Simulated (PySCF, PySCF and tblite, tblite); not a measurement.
# C5H7BO2: telling isomers apart by computed NMR, part 3 of 4

PySCF and tblite. Atoms count from 0.

## 9. Couplings, isomer B, conformer 1: B3LYP/6-31G*+pcJ-1

What the job is given:

```
{"job": {"xc": "B3LYP", "basis": {"default": "6-31G*", "H": "pcJ-1", "B": "pcJ-1"}, "nuclei": ["H", "F", "P", "Si", "B"], "kind": "j"}, "charge": 0, "multiplicity": 1}
C      3.059239    -0.330231    -1.279281
C      2.002166    -0.334640    -0.708325
C      0.761656    -0.335429    -0.021921
C      0.864514    -0.164768     1.460513
C     -0.384721    -0.481853    -0.707725
B     -1.854448    -0.508994    -0.168426
O     -2.912522    -0.657348    -1.023661
O     -2.155221    -0.389667     1.147589
H      3.980132    -0.328121    -1.782546
H      1.366097     0.774999     1.690319
H      1.463277    -0.970740     1.884374
H     -0.122914    -0.170496     1.907209
H     -0.277081    -0.594744    -1.784324
H     -2.696420    -0.740589    -1.950270
H     -3.098169    -0.425372     1.314565
```

The program printed:

```text
coarse grid: 13032 points
cycle   1  E = -369.9479697895  dE =  1.189e+00  |g| = 9.806e-01  |ddm| = 3.914e+00
cycle   2  E = -369.7718148997  dE =  1.762e-01  |g| = 1.381e+00  |ddm| = 1.859e+00
cycle   3  E = -370.1356680927  dE = -3.639e-01  |g| = 1.322e-01  |ddm| = 1.165e+00
cycle   4  E = -370.1398135497  dE = -4.145e-03  |g| = 3.465e-02  |ddm| = 1.600e-01
cycle   5  E = -370.1400111199  dE = -1.976e-04  |g| = 2.377e-02  |ddm| = 5.088e-02
cycle   6  E = -370.1401488639  dE = -1.377e-04  |g| = 5.210e-03  |ddm| = 2.354e-02
cycle   7  E = -370.1401540896  dE = -5.226e-06  |g| = 2.396e-03  |ddm| = 5.736e-03
final grid: 127272 points
cycle   8  E = -370.0861659806  dE = -5.229e-05  |g| = 7.684e-03  |ddm| = 4.768e-02
cycle   9  E = -370.0861425408  dE =  2.344e-05  |g| = 1.232e-02  |ddm| = 1.616e-02
cycle  10  E = -370.0861779456  dE = -3.540e-05  |g| = 3.068e-03  |ddm| = 1.128e-02
cycle  11  E = -370.0861804690  dE = -2.523e-06  |g| = 4.988e-04  |ddm| = 2.998e-03
cycle  12  E = -370.0861805138  dE = -4.473e-08  |g| = 2.652e-04  |ddm| = 6.161e-04
cycle  13  E = -370.0861805306  dE = -1.686e-08  |g| = 6.283e-05  |ddm| = 2.740e-04
cycle  14  E = -370.0861805317  dE = -1.103e-09  |g| = 1.126e-05  |ddm| = 7.894e-05
cycle  15  E = -370.0861805317  dE = -2.956e-11  |g| = 5.141e-06  |ddm| = 1.528e-05
converged SCF energy = -370.0861805317

Indirect spin-spin couplings (Hz)
  i      j    bonds     total        FC       PSO       DSO        SD
  5 B    8 H    5      0.377     0.421     0.136    -0.212     0.032
  5 B    9 H    4     -1.529    -1.446     0.109    -0.176    -0.016
  5 B   10 H    4     -1.542    -1.459     0.107    -0.174    -0.016
  5 B   11 H    4     -0.171    -0.113    -0.444     0.407    -0.021
  5 B   12 H    2      1.496     1.692    -0.201     0.017    -0.012
  5 B   13 H    2     -0.566     0.936    -0.531    -0.917    -0.054
  5 B   14 H    2     -5.135    -3.659    -0.539    -0.849    -0.089
  8 H    9 H    5      0.496     0.848     0.459    -0.810         -
  8 H   10 H    5      0.509     0.861     0.462    -0.814         -
  8 H   11 H    5     -0.812    -0.349     0.818    -1.281         -
  8 H   12 H    5      0.552     0.987     0.242    -0.678         -
  8 H   14 H    7     -0.239     0.077     0.612    -0.929         -
  9 H   10 H    2    -20.614   -20.300     2.145    -2.459         -
  9 H   11 H    2    -13.626   -13.180     1.992    -2.438         -
  9 H   12 H    4     -2.968    -2.421     1.061    -1.608         -
  9 H   13 H    6     -0.422    -0.139     0.712    -0.995         -
  9 H   14 H    6     -0.593    -0.151     1.059    -1.502         -
 10 H   11 H    2    -13.723   -13.279     1.989    -2.433         -
 10 H   12 H    4     -3.035    -2.488     1.059    -1.606         -
 10 H   13 H    6     -0.424    -0.141     0.716    -0.999         -
 10 H   14 H    6     -0.597    -0.154     1.059    -1.502         -
 11 H   12 H    4     -0.672    -0.059     1.043    -1.656         -
 11 H   13 H    6     -0.323    -0.030     0.842    -1.134         -
 11 H   14 H    6     -0.661    -0.107     1.157    -1.711         -
 12 H   13 H    4      0.286    -0.380    -1.466     2.132         -
 12 H   14 H    4      1.891     2.471     1.559    -2.138         -
 13 H   14 H    4     -1.284    -0.192     2.082    -3.175         -
```

Wall time 32 s (1 thread of Arm Neoverse V2, shared host); peak memory 0.95 GiB.

Key values: HOMO -6.50 eV, LUMO -1.16 eV; dipole 1.01 D.

## 10. Couplings, isomer B, conformer 2: B3LYP/6-31G*+pcJ-1

What the job is given:

```
{"job": {"xc": "B3LYP", "basis": {"default": "6-31G*", "H": "pcJ-1", "B": "pcJ-1"}, "nuclei": ["H", "F", "P", "Si", "B"], "kind": "j"}, "charge": 0, "multiplicity": 1}
C      3.299310     0.605241     0.563707
C      2.157438     0.310948     0.333850
C      0.822487    -0.071896     0.048947
C      0.678758    -1.447232    -0.524806
C     -0.188811     0.776638     0.296510
B     -1.720064     0.578879     0.067907
O     -2.240651    -0.570352    -0.449420
O     -2.505772     1.633557     0.419262
H      4.291519     0.877070     0.770583
H     -0.365642    -1.667971    -0.711393
H      1.090479    -2.182279     0.166418
H      1.239667    -1.519567    -1.456309
H      0.079956     1.740176     0.714503
H     -3.193168    -0.592751    -0.551213
H     -3.449920     1.537529     0.289542
```

The program printed:

```text
coarse grid: 13032 points
cycle   1  E = -369.9367932361  dE =  1.197e+00  |g| = 9.912e-01  |ddm| = 3.927e+00
cycle   2  E = -369.7621884240  dE =  1.746e-01  |g| = 1.381e+00  |ddm| = 1.772e+00
cycle   3  E = -370.1291161574  dE = -3.669e-01  |g| = 1.373e-01  |ddm| = 1.082e+00
cycle   4  E = -370.1335283790  dE = -4.412e-03  |g| = 5.192e-02  |ddm| = 1.761e-01
cycle   5  E = -370.1341034579  dE = -5.751e-04  |g| = 2.730e-02  |ddm| = 6.718e-02
cycle   6  E = -370.1342939913  dE = -1.905e-04  |g| = 2.957e-03  |ddm| = 2.561e-02
cycle   7  E = -370.1342958710  dE = -1.880e-06  |g| = 1.224e-03  |ddm| = 3.754e-03
final grid: 127272 points
cycle   8  E = -370.0810171496  dE = -4.985e-05  |g| = 7.302e-03  |ddm| = 3.004e-02
cycle   9  E = -370.0809988638  dE =  1.829e-05  |g| = 1.095e-02  |ddm| = 1.623e-02
cycle  10  E = -370.0810280903  dE = -2.923e-05  |g| = 3.428e-03  |ddm| = 1.158e-02
cycle  11  E = -370.0810310662  dE = -2.976e-06  |g| = 3.433e-04  |ddm| = 2.889e-03
cycle  12  E = -370.0810310885  dE = -2.232e-08  |g| = 1.531e-04  |ddm| = 4.996e-04
cycle  13  E = -370.0810310941  dE = -5.609e-09  |g| = 4.063e-05  |ddm| = 1.744e-04
cycle  14  E = -370.0810310945  dE = -3.653e-10  |g| = 1.382e-05  |ddm| = 4.567e-05
converged SCF energy = -370.0810310945

Indirect spin-spin couplings (Hz)
  i      j    bonds     total        FC       PSO       DSO        SD
  5 B    8 H    5      0.392     0.440     0.136    -0.215     0.031
  5 B    9 H    4     -0.183    -0.127    -0.440     0.404    -0.020
  5 B   10 H    4     -1.558    -1.477     0.112    -0.177    -0.016
  5 B   11 H    4     -1.573    -1.493     0.110    -0.174    -0.016
  5 B   12 H    2     -0.197    -0.010    -0.206     0.025    -0.005
  5 B   13 H    2     -3.808    -2.395    -0.375    -0.946    -0.091
  5 B   14 H    2     -3.342    -1.895    -0.355    -1.004    -0.089
  8 H    9 H    5     -0.836    -0.374     0.821    -1.283         -
  8 H   10 H    5      0.498     0.849     0.456    -0.807         -
  8 H   11 H    5      0.508     0.859     0.459    -0.810         -
  8 H   12 H    5      0.573     1.004     0.254    -0.685         -
  8 H   13 H    7     -0.242     0.075     0.610    -0.927         -
  8 H   14 H    7     -0.210     0.070     0.565    -0.844         -
  9 H   10 H    2    -13.535   -13.093     1.991    -2.433         -
  9 H   11 H    2    -13.607   -13.167     1.989    -2.429         -
  9 H   12 H    4     -0.650    -0.047     1.057    -1.660         -
  9 H   13 H    6     -0.571    -0.032     1.058    -1.597         -
  9 H   14 H    6     -0.256    -0.011     0.677    -0.922         -
 10 H   11 H    2    -20.357   -20.043     2.143    -2.457         -
 10 H   12 H    4     -2.969    -2.424     1.069    -1.615         -
 10 H   13 H    6     -0.587    -0.149     1.032    -1.471         -
 10 H   14 H    6     -0.527    -0.213     0.788    -1.101         -
 11 H   12 H    4     -3.016    -2.471     1.068    -1.613         -
 11 H   13 H    6     -0.591    -0.154     1.030    -1.468         -
 11 H   14 H    6     -0.528    -0.215     0.787    -1.099         -
 12 H   13 H    4      2.098     2.697     1.575    -2.174         -
 12 H   14 H    4     -0.526     0.191     1.735    -2.452         -
 13 H   14 H    4      0.553     0.039    -1.740     2.254         -
```

Run time: 31 s. Hardware: 1 thread of Arm Neoverse V2, shared host; peak memory 0.91 GiB.

In short: HOMO -6.32 eV, LUMO -0.99 eV; dipole 2.67 D.

## 11. Boltzmann average, isomer B: properties at B3LYP/pcSseg-1 in benzene

What the job is given:

```
{"job": {"study": "conf", "smiles": "C#C/C(C)=C/B(O)O", "search": {"seed": 3986, "n_embed": 150, "ff_keep": 22, "window": 2.5, "nmax": 4, "temps": [250, 298.15, 350], "t_ref": 298.15, "order": 0.001}, "level": {"nmr": {"xc": "B3LYP", "basis": "pcSseg-1", "solvent": "benzene"}, "j": {"xc": "B3LYP", "basis": {"default": "6-31G*", "H": "pcJ-1", "B": "pcJ-1"}, "nuclei": ["H", "F", "P", "Si", "B"]}}, "kind": "conf"}, "charge": 0, "multiplicity": 1}
C      3.059239    -0.330231    -1.279281
C      2.002166    -0.334640    -0.708325
C      0.761656    -0.335429    -0.021921
C      0.864514    -0.164768     1.460513
C     -0.384721    -0.481853    -0.707725
B     -1.854448    -0.508994    -0.168426
O     -2.912522    -0.657348    -1.023661
O     -2.155221    -0.389667     1.147589
H      3.980132    -0.328121    -1.782546
H      1.366097     0.774999     1.690319
H      1.463277    -0.970740     1.884374
H     -0.122914    -0.170496     1.907209
H     -0.277081    -0.594744    -1.784324
H     -2.696420    -0.740589    -1.950270
H     -3.098169    -0.425372     1.314565
```

The program printed:

```text
conformer  sym    E(xTB)   E(DFT)   G(298.15 K)  weight  dipole/D
    1     Cs      0.000    0.000    0.000   0.9701    1.074
    2     Cs      1.594    2.266    2.062   0.0299    3.113

mean shielding (ppm) by class
class atoms           250 K   298.15 K      350 K
  0 C  0             94.638     94.647     94.658
  1 C  1              90.18     90.178     90.176
  2 C  2             30.005     30.027     30.057
  3 C  3            158.117    158.113    158.108
  4 C  4             44.744     44.716     44.679
  5 B  5             71.799     71.809     71.822
  6 O  6,7          213.586    213.548    213.497
  7 H  8             28.845     28.845     28.846
  8 H  9,10,11       29.337     29.338     29.339
  9 H  12            25.904       25.9     25.894
 10 H  13,14         27.459     27.467     27.478
```

It took 1.7 min on 1 thread of Arm Neoverse V2, shared host. This counts the runs that the step sums up.

The search (ETKDG, UFF, GFN2-xTB) embedded 150 structures, kept 2 distinct ones after the force field and 2 after xTB; 2 were carried on (window 2.5 kcal/mol at the search's own energies). Energies: B3LYP/pcSseg-1 in benzene with D3(BJ).

Conformer by conformer (298 K):

```tsv
no.	group	mirror pair	ΔE xTB	ΔE DFT	ΔG	weight (%)	μ (D)	C2–C4–B5–O6 (°)	O7–B5–O6–H13 (°)	O6–B5–O7–H14 (°)	A, B, C (GHz)
1	Cs	no	0.00	0.00	0.00	97.0	1.07	179	180	0	4.41, 1.09, 0.88
2	Cs	no	1.59	2.27	2.06	3.0	3.11	0	0	0	4.40, 1.09, 0.88
```

Energies in kcal/mol. ΔG holds xTB vibrations and rotation, symmetry numbers and mirror pairs.

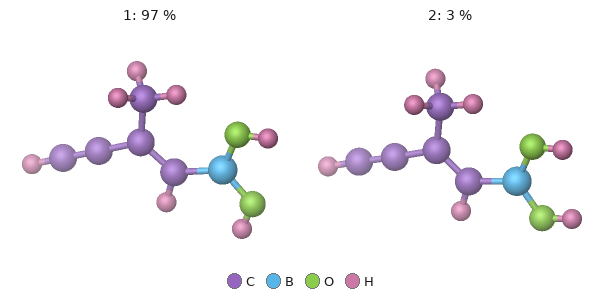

The conformers with their weights.

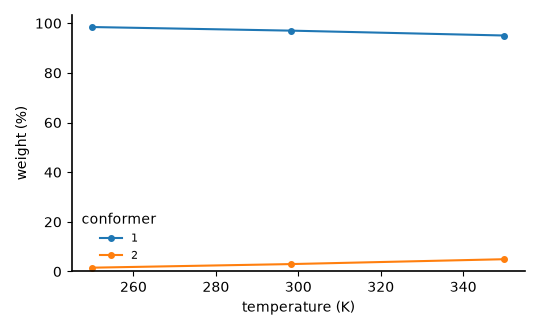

Weights against temperature.

Other ways of weighting, at the same temperature:

```tsv
scheme	1	2	mean μ (D)
DFT free energy	97	3	1.14
DFT energy, symmetry counted	98	2	1.12
DFT energy alone	98	2	1.12
xTB energy, symmetry counted	94	6	1.20
xTB free energy	91	9	1.25
lowest conformer only	100	0	1.07
equal weights	50	50	2.09
```

Shifts against references run at the same level (1H TMS 31.82, 13C TMS 182.3 ppm of shielding), by class of atoms, at 298 K:

```tsv
atoms	environment	no. 1	no. 2	average
C2	fully substituted alkene carbon	152.3	150.8	152.3
C4	alkene CH	137.5	139.5	137.6
C1	alkyne carbon	92.1	92.3	92.1
C0	terminal alkyne carbon	87.7	87.1	87.7
C3	allylic methyl carbon	24.2	24.5	24.2
H12	hydrogen on an alkene CH	5.91	6.20	5.92
H13, H14	hydrogen on an oxygen bonded to B	4.37	3.82	4.35
H8	hydrogen on a terminal alkyne carbon	2.97	2.95	2.97
H9, H10, H11	hydrogen on an allylic methyl carbon	2.48	2.44	2.48
B5	boron bonded to C, 2 O	71.8 (σ)	72.4 (σ)	71.8 (σ)
O6, O7	oxygen bonded to B, H	213.6 (σ)	211.0 (σ)	213.5 (σ)
```

Couplings (Hz, B3LYP/6-31G*+pcJ-1; one pair named for each class), from conformers that hold 100 % of the weight:

```tsv
pair	bonds	no. 1	no. 2	average
H9–H10	2	-16.0	-15.8	-16.0
B5–H13	2	-2.9	-3.6	-2.9
B5–H12	2	1.5	-0.2	1.4
H9–H12	4	-2.2	-2.2	-2.2
H13–H14	4	-1.3	0.6	-1.2
B5–H9	4	-1.1	-1.1	-1.1
H12–H13	4	1.1	0.8	1.1
```

Effective distances for nuclear Overhauser effects, ⟨r⁻⁶⟩^(−1/6) over all pairs of two classes (Å): H12···H13 2.72; H9···H12 3.93; H9···H13 3.93.

## 12. Shieldings, isomer A, conformer 1: revPBE/pcSseg-1 in tetrahydrofuran

What the job is given:

```
{"job": {"xc": "revPBE", "basis": "pcSseg-1", "solvent": "tetrahydrofuran", "kind": "nmr", "pop": false}, "charge": 0, "multiplicity": 1}
C     -0.444146     1.957715     1.545916
C     -0.566793     0.983709     0.845782
C     -0.762781    -0.166534     0.029536
C     -2.191511    -0.644454    -0.035266
C      0.242663    -0.770439    -0.624690
B      1.742671    -0.345298    -0.613723
O      2.237142     0.729493     0.083732
O      2.620532    -1.091492    -1.346040
H     -0.338273     2.812042     2.160357
H     -2.548605    -0.893640     0.965555
H     -2.832338     0.144502    -0.432957
H     -2.276097    -1.524640    -0.671521
H     -0.000270    -1.642938    -1.224530
H      1.588070     1.232651     0.589118
H      3.525323    -0.772685    -1.293182
```

The program printed:

```text
coarse grid: 13032 points
cycle   1  E = -369.6395942975  dE =  9.930e-01  |g| = 1.068e+00  |ddm| = 3.809e+00
cycle   2  E = -369.1992592317  dE =  4.403e-01  |g| = 1.836e+00  |ddm| = 2.249e+00
cycle   3  E = -369.8462654222  dE = -6.470e-01  |g| = 2.385e-01  |ddm| = 1.610e+00
cycle   4  E = -369.8594953158  dE = -1.323e-02  |g| = 7.204e-02  |ddm| = 2.831e-01
cycle   5  E = -369.8600449785  dE = -5.497e-04  |g| = 5.957e-02  |ddm| = 1.107e-01
cycle   6  E = -369.8609580333  dE = -9.131e-04  |g| = 8.686e-03  |ddm| = 5.039e-02
cycle   7  E = -369.8609671135  dE = -9.080e-06  |g| = 5.854e-03  |ddm| = 9.492e-03
cycle   8  E = -369.8609751064  dE = -7.993e-06  |g| = 1.833e-03  |ddm| = 5.348e-03
final grid: 127272 points
cycle   9  E = -369.9435744130  dE = -3.508e-05  |g| = 1.794e-02  |ddm| = 7.712e-02
cycle  10  E = -369.9433518522  dE =  2.226e-04  |g| = 3.636e-02  |ddm| = 3.895e-02
cycle  11  E = -369.9436317579  dE = -2.799e-04  |g| = 7.385e-03  |ddm| = 2.795e-02
cycle  12  E = -369.9436452133  dE = -1.346e-05  |g| = 1.344e-03  |ddm| = 5.879e-03
cycle  13  E = -369.9436456040  dE = -3.907e-07  |g| = 2.540e-04  |ddm| = 1.171e-03
cycle  14  E = -369.9436456162  dE = -1.221e-08  |g| = 1.269e-04  |ddm| = 3.239e-04
cycle  15  E = -369.9436456201  dE = -3.812e-09  |g| = 4.161e-05  |ddm| = 1.319e-04
cycle  16  E = -369.9436456205  dE = -4.032e-10  |g| = 1.241e-05  |ddm| = 4.361e-05
converged SCF energy = -369.9436456205

GIAO shielding tensors (ppm)
atom      isotropic    diamagn.    paramagn.     s11        s22        s33       span
  0 C       90.677     255.967    -165.290     36.416     48.216    187.401    150.985
  1 C       93.056     257.229    -164.173     -7.841      0.594    286.417    294.258
  2 C       40.890     259.662    -218.772    -68.998     44.099    147.570    216.567
  3 C      150.703     245.896     -95.193    131.627    137.447    183.036     51.409
  4 C       43.890     256.687    -212.797    -69.546     49.808    151.408    220.954
  5 B       72.982     195.554    -122.572     59.322     69.829     89.796     30.473
  6 O      205.780     391.635    -185.855     99.970    246.852    270.517    170.548
  7 O      210.176     384.466    -174.290    114.479    248.913    267.137    152.658
  8 H       27.963      34.644      -6.681     24.025     24.943     34.921     10.896
  9 H       29.337      27.645       1.692     25.926     27.991     34.094      8.168
 10 H       29.335      27.638       1.697     25.928     27.983     34.094      8.167
 11 H       29.562      29.557       0.005     25.840     28.599     34.248      8.408
 12 H       25.253      33.040      -7.786     21.635     24.327     29.798      8.164
 13 H       24.650      33.507      -8.857     15.410     21.859     36.680     21.270
 14 H       27.152      29.122      -1.970     21.638     23.767     36.051     14.413
```

Wall time 17 s (1 thread of Arm Neoverse V2, shared host); peak memory 0.75 GiB.

In short: HOMO -6.17 eV, LUMO -2.21 eV; dipole 2.13 D.

## 13. Single-point energy, isomer A, conformer 1: M06-2X/6-31+G* in tetrahydrofuran

The job, as its differences from that of step 12:

```diff
@@ -1,2 +1,2 @@
-{"job": {"xc": "revPBE", "basis": "pcSseg-1", "solvent": "tetrahydrofuran", "kind": "nmr", "pop": false}, "charge": 0, "multiplicity": 1}
+{"job": {"xc": "M06-2X", "basis": "6-31+G*", "solvent": "tetrahydrofuran", "kind": "sp"}, "charge": 0, "multiplicity": 1}
 C     -0.444146     1.957715     1.545916
```

The program printed:

```text
coarse grid: 58744 points
cycle   1  E = -369.8197440082  dE =  1.437e+00  |g| = 7.452e-01  |ddm| = 2.221e+01
cycle   2  E = -369.8150671369  dE =  4.677e-03  |g| = 8.120e-01  |ddm| = 8.590e+00
cycle   3  E = -369.9368901052  dE = -1.218e-01  |g| = 6.243e-02  |ddm| = 4.177e+00
cycle   4  E = -369.9375799335  dE = -6.898e-04  |g| = 3.894e-02  |ddm| = 6.857e-01
cycle   5  E = -369.9379355099  dE = -3.556e-04  |g| = 1.442e-02  |ddm| = 1.487e-01
cycle   6  E = -369.9379866354  dE = -5.113e-05  |g| = 2.726e-03  |ddm| = 8.766e-02
cycle   7  E = -369.9379889640  dE = -2.329e-06  |g| = 5.702e-04  |ddm| = 1.511e-02
final grid: 127272 points
cycle   8  E = -369.9391632461  dE = -6.259e-06  |g| = 1.073e-03  |ddm| = 1.344e-01
cycle   9  E = -369.9391633864  dE = -1.403e-07  |g| = 1.047e-03  |ddm| = 1.854e-02
cycle  10  E = -369.9391635998  dE = -2.135e-07  |g| = 1.974e-04  |ddm| = 3.619e-03
cycle  11  E = -369.9391636086  dE = -8.780e-09  |g| = 1.135e-04  |ddm| = 2.706e-03
cycle  12  E = -369.9391636119  dE = -3.259e-09  |g| = 3.102e-05  |ddm| = 4.446e-04
cycle  13  E = -369.9391636121  dE = -2.653e-10  |g| = 1.015e-05  |ddm| = 2.672e-04
converged SCF energy = -369.9391636121
```

Run time: 18 s. Hardware: 1 thread of Arm Neoverse V2, shared host; peak memory 0.73 GiB.

Key values: HOMO -8.41 eV, LUMO -0.62 eV; dipole 2.50 D.

## 14. Averages, isomer A: properties at revPBE/pcSseg-1 in tetrahydrofuran

What the job is given:

```
{"job": {"study": "conf", "smiles": "C#C/C(C)=C\\B(O)O", "search": {"seed": 3986, "n_embed": 150, "ff_keep": 22, "window": 2.5, "nmax": 4, "temps": [250, 298.15, 350], "t_ref": 298.15, "order": 0.001}, "level": {"nmr": {"xc": "revPBE", "basis": "pcSseg-1", "solvent": "tetrahydrofuran"}, "sp": {"xc": "M06-2X", "basis": "6-31+G*", "solvent": "tetrahydrofuran"}, "alter": {"geometry": "GFN1-xTB"}, "change": "revPBE/pcSseg-1; solvent tetrahydrofuran; energies M06-2X/6-31+G*; GFN1-xTB geometries"}, "kind": "conf"}, "charge": 0, "multiplicity": 1}
C     -0.444146     1.957715     1.545916
C     -0.566793     0.983709     0.845782
C     -0.762781    -0.166534     0.029536
C     -2.191511    -0.644454    -0.035266
C      0.242663    -0.770439    -0.624690
B      1.742671    -0.345298    -0.613723
O      2.237142     0.729493     0.083732
O      2.620532    -1.091492    -1.346040
H     -0.338273     2.812042     2.160357
H     -2.548605    -0.893640     0.965555
H     -2.832338     0.144502    -0.432957
H     -2.276097    -1.524640    -0.671521
H     -0.000270    -1.642938    -1.224530
H      1.588070     1.232651     0.589118
H      3.525323    -0.772685    -1.293182
```

The program printed:

```text
conformer  sym    E(xTB)   E(DFT)   G(298.15 K)  weight  dipole/D
    1     Cs      0.000    0.000    0.000   1.0000    2.500

mean shielding (ppm) by class
class atoms           250 K   298.15 K      350 K
  0 C  0             90.677     90.677     90.677
  1 C  1             93.056     93.056     93.056
  2 C  2              40.89      40.89      40.89
  3 C  3            150.703    150.703    150.703
  4 C  4              43.89      43.89      43.89
  5 B  5             72.982     72.982     72.982
  6 O  6,7          207.978    207.978    207.978
  7 H  8             27.963     27.963     27.963
  8 H  9,10,11       29.411     29.411     29.411
  9 H  12            25.253     25.253     25.253
 10 H  13,14         25.901     25.901     25.901
```

Run time: 35 s. Hardware: 1 thread of Arm Neoverse V2, shared host. This counts the runs that the step sums up.

Against the first level, at 298 K (shieldings, ppm; largest changes first):

```tsv
atoms	B3LYP/pcSseg-1 in benzene	revPBE/pcSseg-1 in tetrahydrofuran	change
O6, O7	215.7	208.0	-7.7
C4	38.7	43.9	+5.2
C2	37.2	40.9	+3.7
C0	90.1	90.7	+0.6
H8	28.55	27.96	-0.59
H13, H14	26.44	25.90	-0.54
C1	92.7	93.1	+0.3
H12	25.55	25.25	-0.30
H9, H10, H11	29.61	29.41	-0.20
C3	150.8	150.7	-0.1
```

Weights: from B3LYP/pcSseg-1 in benzene energies 1: 100 %; from M06-2X/6-31+G* in tetrahydrofuran energies 1: 100 % (with a dispersion term where the level has one and the same thermal terms, so they don't follow from the SCF energies alone). Times: 55 s and 35 s.

(Part 3 of 4 ends here.)
